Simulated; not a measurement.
# Work function of Rb/Pd(100)

A slab of Rb/Pd(100) between vacuum on both sides (PBE, 6 × 6 k-points in the plane). The curve is the electrostatic potential energy of an electron, averaged over planes parallel to the surface; zero is the Fermi level.

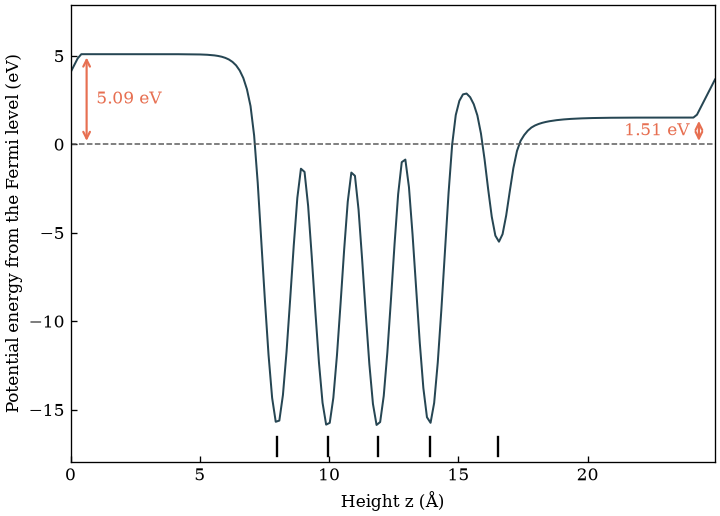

Away from the slab the potential is flat, and its height above the Fermi level is the work function: 1.51 eV on the upper face and 5.09 eV on the lower one. The difference of 3.58 eV is the step that the slab's dipole makes between its two sides. The kink at the cell's edge is the counter-step of the dipole correction. The ticks at the foot mark the five atomic layers, the adsorbate among them, 8.5 Å from the first to the last. There is one Rb atom to 30.3 Å² of surface. Rb sits on the upper face alone. The lower face is bare. Near the atoms the curve depends on how their cores are smoothed; only its flat parts count here. With so few layers the work function can still change by about a tenth of an eV as the slab grows.

Unless a measurement is named, the values are calculated.

Measured cost: 66 s on 4 threads of Arm Neoverse V1, shared host (SCF, PBE, RbPd16, 17 atoms, k-mesh 6×6×1, cutoff 420 eV).
